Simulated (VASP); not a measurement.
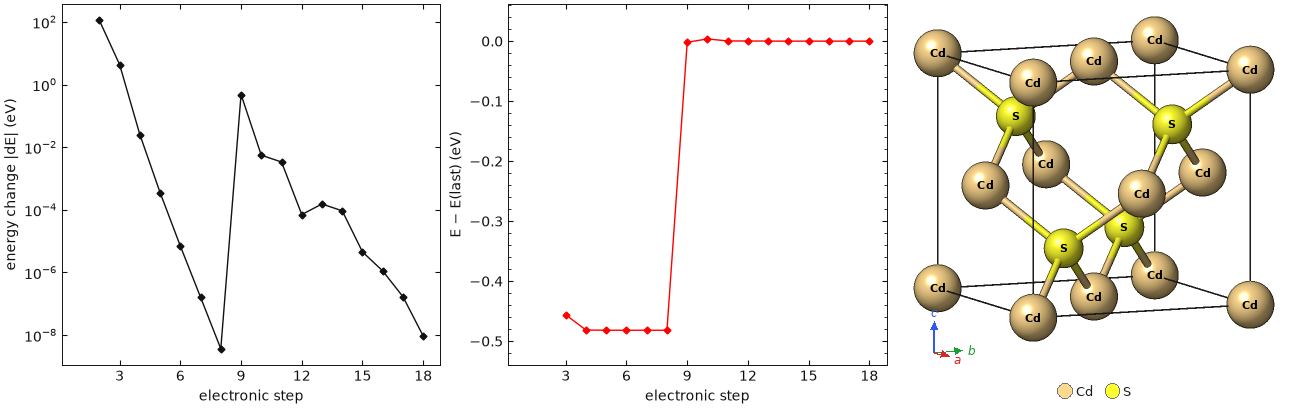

Beside the plot: the structure in its conventional cell.

The plot shows the electronic steps of a calculation: energy change |dE|, free energy less its last value. The first two energies lie far off the scale and aren't drawn.

CdS (2 atoms in the cell), run with VASP.

INCAR
```
ENCUT = 520.000000
SIGMA = 0.020000
EDIFF = 1.00e-07
GGA = PE
PREC = Accurate
IBRION = -1
ISIF = 2
ISMEAR = -1
NBANDS = 16
NELM = 120
NSW = 0
LASPH = .TRUE.
LCHARG = .FALSE.
LWAVE = .FALSE.
LREAL = .FALSE.
NELMDL = -8
IVDW = 21
LDAU = .TRUE.
LDAUTYPE = 2
LDAUL = 2 -1
LDAUU = 4.0 0
LDAUJ = 0 0
LMAXMIX = 4
```

KPOINTS
```
KPOINTS created by Atomic Simulation Environment
0
Gamma
8 8 8
0 0 0
```

POSCAR
```
Cd S
 1.0000000000000000
    -0.0000000000000000    2.9392148430445664    2.9392148430445664
     2.9392148430445664    0.0000000000000000    2.9392148430445664
     2.9392148430445664    2.9392148430445664    0.0000000000000000
 Cd  S
   1   1
Cartesian
  0.0000000000000000  0.0000000000000000 -0.0000000000000000
  1.4696074215222832  1.4696074215222832  1.4696074215222832
```

**Did the calculation converge?**

The run converged; it took 18 steps. The energy change falls unevenly and jumps up by a factor of two or more twice on the way down, most sharply at step 9 (by about 8 orders of magnitude). The jump at step 9 comes where the charge density, held fixed for the first 8 steps, starts to be updated.

**Read the energy change at the first and at the last step drawn.**

It starts near 100 and ends near 9 × 10⁻⁹ eV.

The VASP run behind this (2 atoms in its input) took 57 s (wall time) on one MPI rank of Intel Xeon Platinum 8488C. Launch command: `mpirun -np 1 vasp_std`. The host was shared, so the time is rough.
